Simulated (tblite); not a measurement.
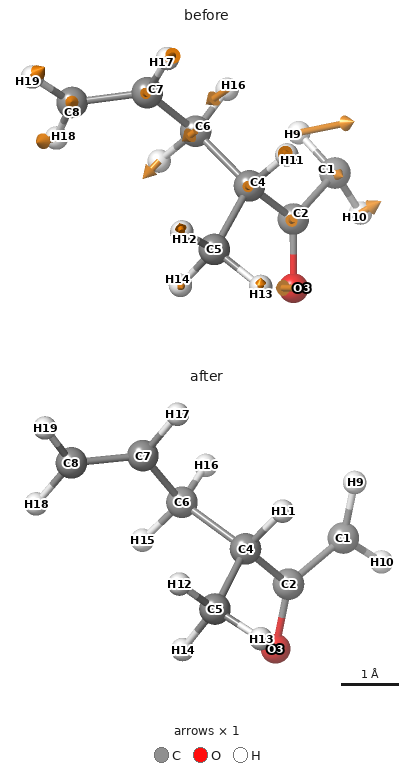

The structure of C$_{7}$H$_{11}$O (multiplicity 2) before (top) and after (bottom) a relaxation, at one scale. The orange arrows give the displacements, at their true length.

Style: ball-and-stick. Shown from a free direction.

These are results of tblite 0.8.0, GFN2-xTB geometry optimisation, gas phase, not measurements. 

Q: What changed between the two?

A: The energy falls by 89.6 kJ/mol in 135 geometry steps. The largest move after the best rigid fit is that of H9, 1.45 Å. By element the largest moves are H 1.45 Å, O 0.57 Å, C 0.38 Å. Some distances before and after: C1–C2 1.474 → 1.412 Å, C4–C6 1.491 → 1.542 Å, C1–H10 1.123 → 1.077 Å, C2–C4 1.492 → 1.533 Å. Bond angles that change, for instance: C2–C1–H10 106.5° → 119.3°, C6–C7–H17 124.8° → 115.4°, C2–C1–H9 112.7° → 121.6°. Groups turn about C2–C4 by about 25°.

Cost: the GFN2-xTB geometry optimisation behind this (19 atoms in its input) took 0.76 s on one thread of Arm Neoverse V2, with a peak memory of 0.18 GiB. The host was shared, so the time is rough.
